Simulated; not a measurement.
# The potential across Se/Al(100)

A slab of Se/Al(100) between vacuum on both sides (PBE, 6 × 6 k-points in the plane). The curve is the electrostatic potential energy of an electron, averaged over planes parallel to the surface; zero is the Fermi level.

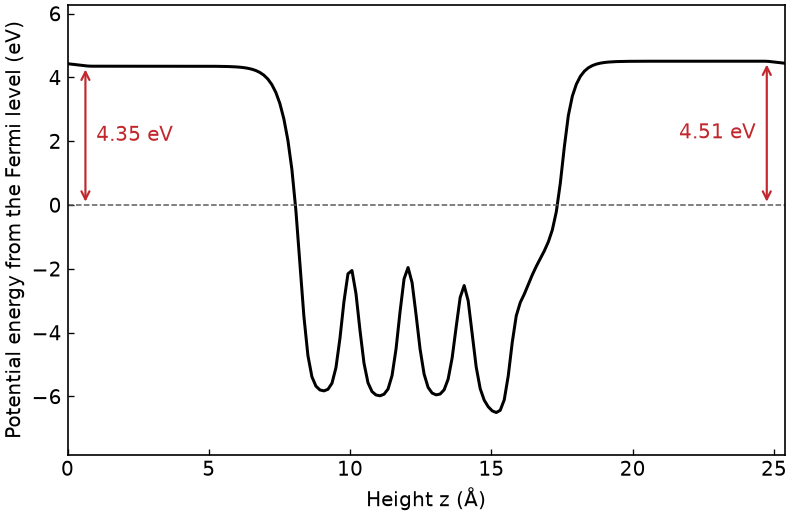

Away from the slab the potential is flat, and its height above the Fermi level is the work function: 4.51 eV on the upper face and 4.35 eV on the lower one. The difference of 0.16 eV is the step that the slab's dipole makes between its two sides. There is one Se atom to 16.4 Å² of surface. Se sits on the upper face alone, in hollows; whether it would rather sit elsewhere isn't told here. The lower face is bare. Near the atoms the curve depends on how their cores are smoothed; only its flat parts count here. With so few layers the work function can still change by about a tenth of an eV as the slab grows.

Values given without a source come from calculations.

Run time: 94 s on 4 threads of Arm Neoverse N1, shared host (relaxation of atoms and DOS, PBE, Al8Se, 18 atoms, k-mesh 6×6×1, cutoff 420 eV).
